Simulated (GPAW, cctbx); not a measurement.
# Convergence of structure factors with the k-point mesh: PdTe₂

PdTe₂ (space group P3̄m1, No. 164), with a = 4.097 Å and c = 5.225 Å. Three structure factors of the conventional cell, by PBE in GPAW, with meshes from 2 × 2 × 2 to 7 × 7 × 5 at a cutoff of 450 eV. The cell and the atoms were relaxed with PBE first.

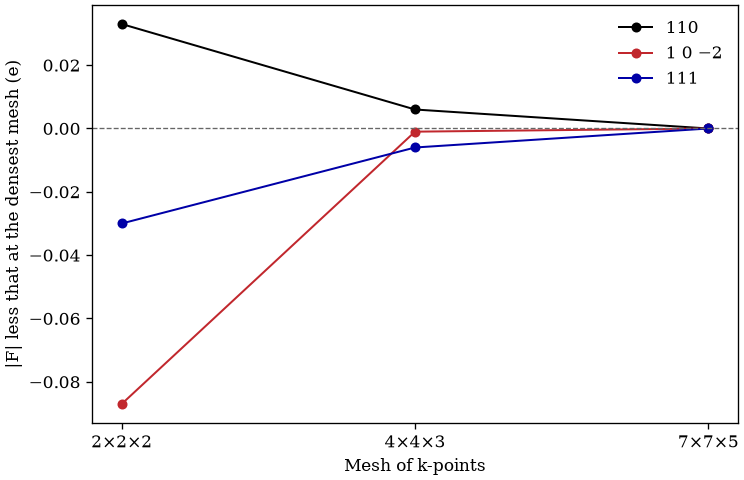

At 2 × 2 × 2 the worst of the three is off by 0.087 e from the last run. From 4 × 4 × 3 on, all three stay within 0.01 e of it. Bonding changes these structure factors by 0.33, 0.31 and 0.28 e.

Unless a measurement is named, the values are calculated.

Wall times of the underlying runs (Te2Pd), all on 1 thread of Intel Xeon at 2.80GHz (Skylake/Cascade Lake), shared host:

| program | run | level | atoms | k-mesh | cutoff | runs | wall time |
| --- | --- | --- | --- | --- | --- | --- | --- |
| GPAW | SCF and density | PBE | 3 | 7×7×5 | 450 eV | 1 | 34 s |
| cctbx | structure factors | – | – | – | – | 3 | 0.41 to 0.67 s each |
| GPAW | SCF and density | PBE | 3 | 2×2×2 | 450 eV | 1 | 16 s |
| GPAW | SCF and density | PBE | 3 | 4×4×3 | 450 eV | 1 | 20 s |

Each time is that of one step. Some steps read the files of earlier runs, which need not all be listed here.
